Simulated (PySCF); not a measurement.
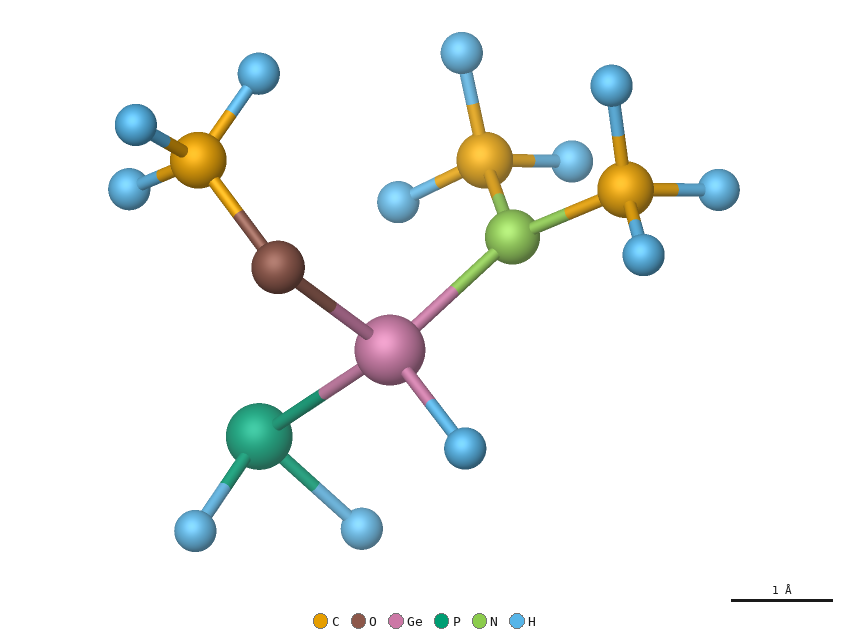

Rendered structure (ball-and-stick style).

The computed structure is the end point of a PBE0-D3(BJ)/def2-SVP optimisation. No frequency run is at hand to confirm it as a minimum.

Give the formula.

Answer. C₃H₁₂GeNOP, 19 atoms: 3 carbon, 12 hydrogen, 1 germanium, 1 nitrogen, 1 oxygen and 1 phosphorus.

Give a SMILES string for it.

Answer. C[O][Ge@@H]([PH2])[N](C)C

How many bonds of each kind are drawn?

Answer. 9 C–H, 2 C–N, 2 P–H, 1 C–O, 1 Ge–O, 1 Ge–P, 1 Ge–N, 1 Ge–H.

Which point group does it belong to?

Answer. C1.

More results for the same structure follow; atom numbers are the same in all pictures, views and colours differ.

Shape

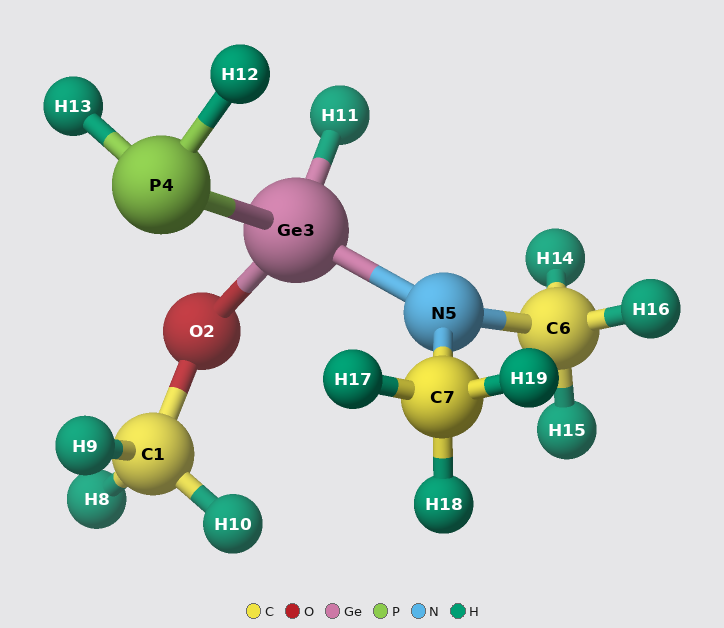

Numbered structure. No frequency run is at hand to confirm it as a minimum.

How are the neighbours of atom 7 arranged?

Answer. C7 has 4 neighbours (N5 at 1.44, H17 at 1.10, H18 at 1.11, H19 at 1.11 Å); the arrangement is tetrahedral.

How are the neighbours of atom 3 arranged?

Answer. Ge3 has 4 neighbours (O2 at 1.79, P4 at 2.32, N5 at 1.82, H11 at 1.53 Å); the arrangement is tetrahedral.

What is the geometry at P4?

Answer. P4 has 3 neighbours (Ge3 at 2.32, H12 at 1.43, H13 at 1.43 Å); the arrangement is trigonal pyramidal.

What is the geometry at C1?

Answer. C1 has 4 neighbours (O2 at 1.40, H8 at 1.10, H9 at 1.11, H10 at 1.11 Å); the arrangement is tetrahedral.

What is the dihedral angle O2–Ge3–N5–C6?

Answer. 75° in size, that is gauche.

Charges

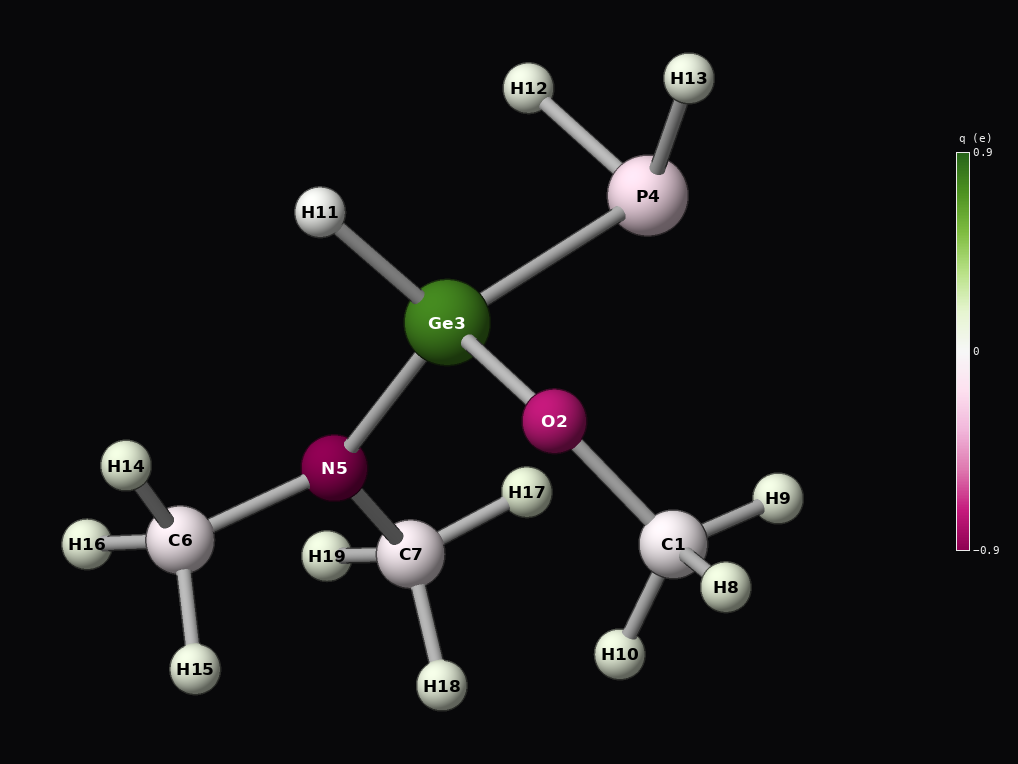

Atoms are coloured by their Mulliken charges. No frequency run is at hand to confirm it as a minimum. Properties computed with PBE0/pcSseg-1 in acetone (IEF-PCM) (PySCF 2.14.0).

Which atom carries the highest charge (most positive or least negative)?

Answer. Ge3 (0.77 e).

And the lowest?

Answer. N5 (−0.89 e).

List the Mulliken charges.

| atom | value (e) |
| --- | --- |
| C1 | −0.04 |
| O2 | −0.73 |
| Ge3 | 0.77 |
| P4 | −0.17 |
| N5 | −0.89 |
| C6 | −0.07 |
| C7 | −0.08 |
| H8 | 0.12 |
| H9 | 0.11 |
| H10 | 0.11 |
| H11 | 0.02 |
| H12 | 0.09 |
| H13 | 0.09 |
| H14 | 0.12 |
| H15 | 0.10 |
| H16 | 0.11 |
| H17 | 0.14 |
| H18 | 0.10 |
| H19 | 0.11 |

Dipole moment

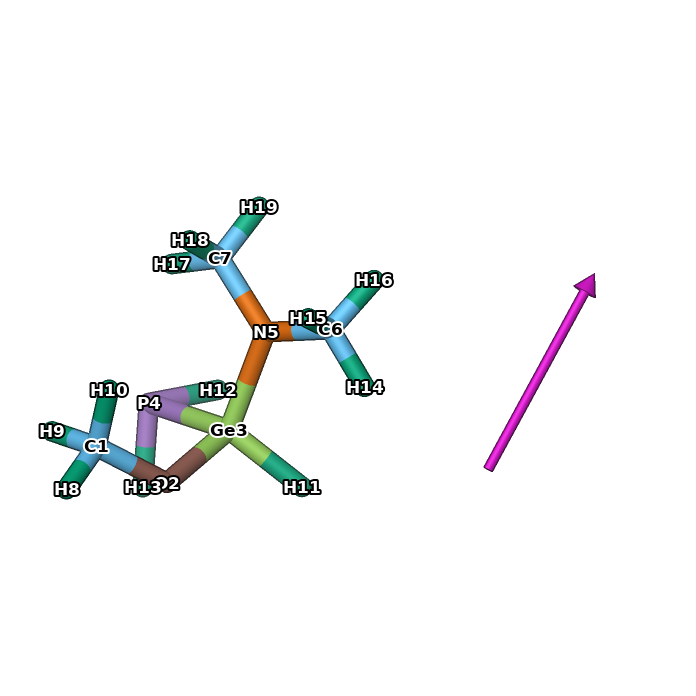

The arrow beside the molecule shows the direction of the dipole moment, from the negative to the positive end (its length means nothing). No frequency run is at hand to confirm it as a minimum. Method: PBE0/pcSseg-1 in acetone (IEF-PCM) (PySCF 2.14.0).

Estimate the dipole moment.

Answer. 1.53 D; it points from the side of H8 to the side of H19 (the outermost atoms at the two ends).

NMR shielding

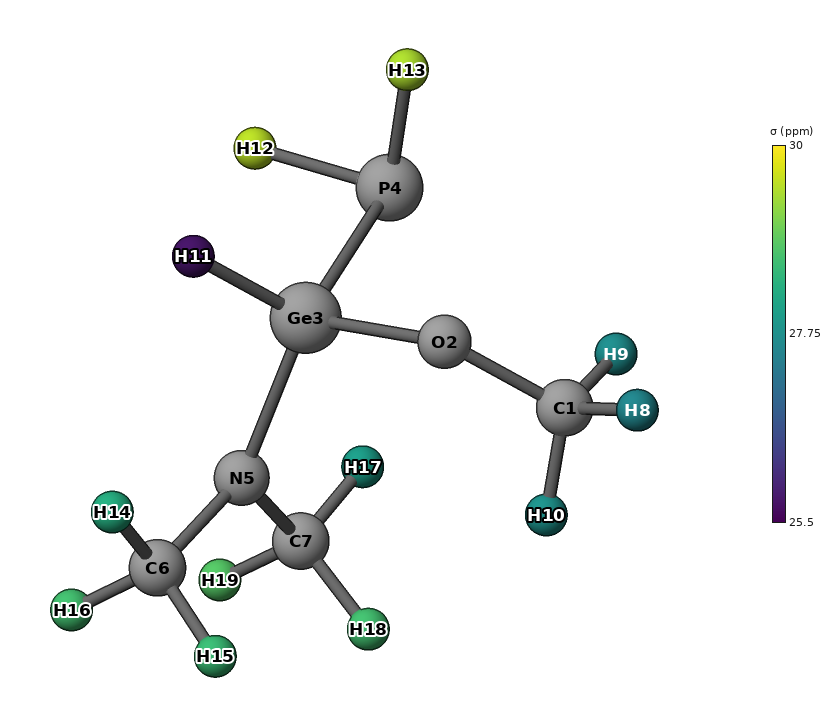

Atoms are coloured by their isotropic NMR shieldings (H only, the others grey). No frequency run is at hand to confirm it as a minimum. Properties computed with GIAO PBE0/pcSseg-1 NMR shielding, non-relativistic, IEF-PCM acetonitrile (PySCF 2.14.0).

Which H atom is the most shielded (lowest chemical shift)?

Answer. H12 (29.53 ppm).

Which H atom is the least shielded (highest chemical shift)?

Answer. H11 (25.78 ppm).

How wide is the range of H shifts?

Answer. 3.75 ppm.

List the isotropic NMR shieldings of the H atoms.

```csv
atom,σ (ppm)
H8,27.59
H9,27.70
H10,27.80
H11,25.78
H12,29.53
H13,29.45
H14,28.30
H15,28.56
H16,28.66
H17,28.00
H18,28.65
H19,28.82
```

Mulliken values depend strongly on the basis set and can even reverse the polarity of a bond.

Wall time of the runs with 19 atoms in the input: PBE0/pcSseg-1 NMR shielding (2 runs), 42 to 45 s each; PBE0-D3(BJ)/def2-SVP geometry optimisation, 4.4 min. They ran on one thread of Arm Neoverse V2. This isn't a like-for-like benchmark. The hosts were shared with other jobs.
